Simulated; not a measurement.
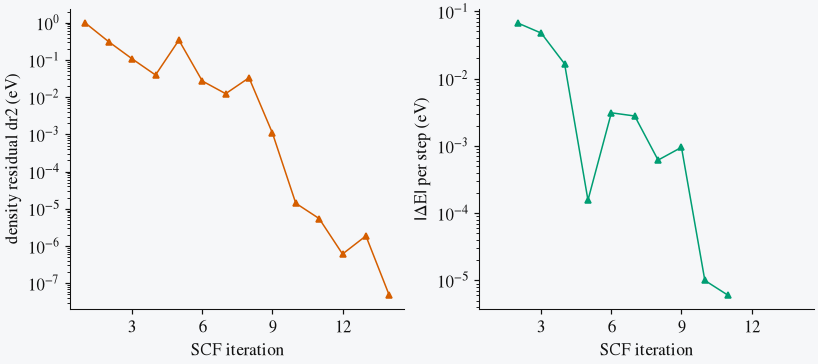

The plot shows the SCF iterations of a calculation: density residual dr2, step-to-step change of the Harris–Foulkes energy. Energy differences below 3 × 10⁻⁶ eV aren't drawn. The starting density is a sum of atomic densities corrected by a trained network.

Ca$_{3}$HgS$_{3}$ (7 atoms in the cell), run with an electronic-structure code.

```
crystal:
  lattice:
    - [5.577993, 0.0, 0.0]
    - [0.0, 5.577993, 0.0]
    - [0.0, 0.0, 5.577993]
  atoms:
    - { symbol: Hg, position: [0.0, 0.0, 0.0] }
    - { symbol: Ca, position: [0.5, 0.0, 0.0] }
    - { symbol: Ca, position: [0.0, 0.5, 0.0] }
    - { symbol: Ca, position: [0.0, 0.0, 0.5] }
    - { symbol: S, position: [0.0, 0.5, 0.5] }
    - { symbol: S, position: [0.5, 0.0, 0.5] }
    - { symbol: S, position: [0.5, 0.5, 0.0] }
  symmetry: { tolerance: 0.0003 }
kpoints:
  mp_grid: { grid: [3, 3, 3], shift: [0, 0, 0] }
magnetization:
  spin_polarized: false
scf:
  occupations: { method: cold, width: 0.0159 }
hamiltonian:
  pseudopotentials: { kind: paw }
  xc: lda
basis:
  ecutwfc: 420
  xc_grid: 4
output:
  forces: true
  stress: true
  eigenvalues: true
```

Run as:
```bash
dft run input.yaml --threads 1 --pin off --max-ram 2560MiB --backend cpu --events-out ev --progress --plain --runs-dir out
```

Question: Was self-consistency reached?

Answer: The run converged; it took 14 iterations. The residual falls unevenly and jumps up by a factor of two or more 3 times on the way down.

Question: Read the residual at the first and at the last step drawn.

Answer: It starts near 1 and ends near 5 × 10⁻⁸ eV.

Timing: the run behind this (7 atoms in its input) took 2.5 s of wall time on one thread (processor not recorded). The program was a development build.
